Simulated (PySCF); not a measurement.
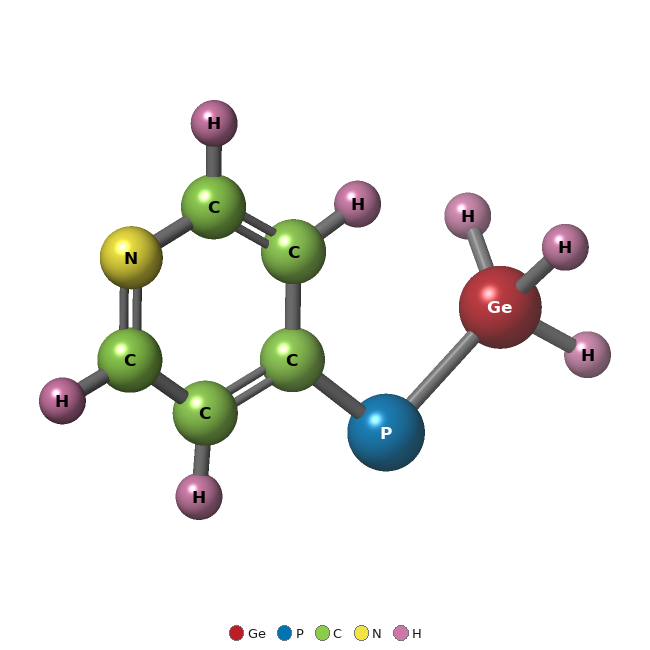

State: charge −1, singlet. The computed structure is the end point of a GFN2-xTB optimisation. No frequency run is at hand to confirm it as a minimum. Method: PBE0/def2-SVPD, gas phase (PySCF 2.14.0).

Predict the main results.

The species is C5H7GeNP(-) (`[GeH3][P-]c1ccncc1`).
- HOMO energy (Kohn–Sham orbital): −0.81 eV
- mean static polarisability: 150.5 bohr³

The geometry is semi-empirical. Around Ge, P such bond lengths and angles can be off by a tenth of an ångström or more and by several degrees, and values that hang on the shape move with them.

Time and hardware: the TDDFT PBE0/def2-SVPD run behind this (15 atoms in its input) needed 60 s of wall time on one thread of Arm Neoverse V2, with a peak memory of 0.91 GiB. The host was shared with other jobs, which can slow a run.
